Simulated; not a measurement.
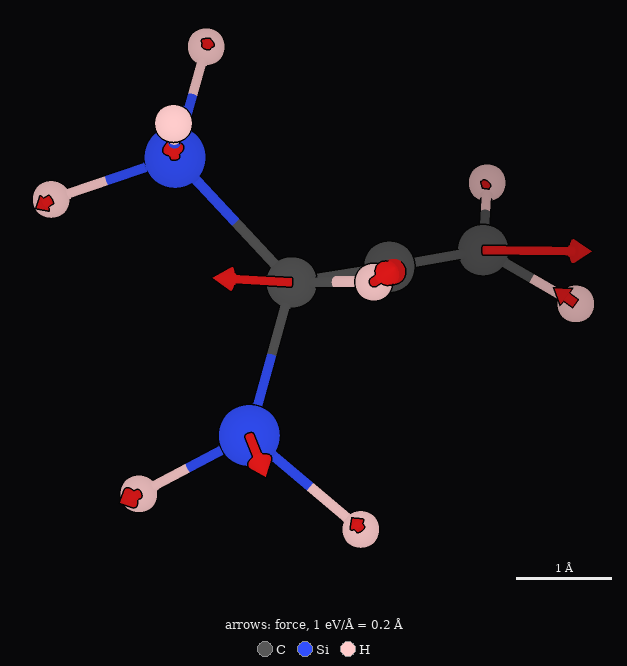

Starting geometry of C3H8Si2 with the computed forces as red arrows. A ball-and-stick model, seen from a free direction.

The run was meant to prepare an end point of a later path (hydrogen shift) calculation, from a guessed geometry; whether the relaxed structure still is that end point isn't judged here.

These are results of RKS BHLYP-D4/def2-SVP, not measurements. Settings: no spin polarisation; force threshold 0.02 eV/Å; at most 50 steps.

Is this structure relaxed? If not, where do the atoms go?

Answer. It isn't relaxed: the largest force vector, on a C atom, is 6.43 eV/Å. The final displacements have little in common with the starting forces (cosine between the two patterns 0.05). The atom that moves furthest after the best rigid fit is an H atom (1.47 Å). Largest moves by element: H 1.47 Å, Si 0.67 Å, C 0.65 Å. Some distances before and after: C–Si 2.741 → 1.817 Å, C–H 1.413 → 2.211 Å, C–C 1.277 → 1.510 Å, C–C 1.238 → 1.321 Å. New bonds form: C–Si (2.74 → 1.82 Å). Among the angles between lasting bonds that change: C–C–Si 122.8° → 63.8°, C–C–C 179.1° → 136.5°, C–C–H 72.9° → 115.3°. The energy falls by 4.877 eV in 26 geometry steps. The largest force component goes from 5.1 to 0.018 eV/Å.

The BHLYP-D4/def2-SVP relaxation behind this (13 atoms in its input) took 80 s on 2 threads of Arm Neoverse V2, with a peak memory of 0.28 GiB. Launch command: `dft run input.yaml --threads 2 --pin off --max-ram 3072MiB --backend cpu --events-out ev --progress --plain --runs-dir out`. The host was shared, and the program was a development build.
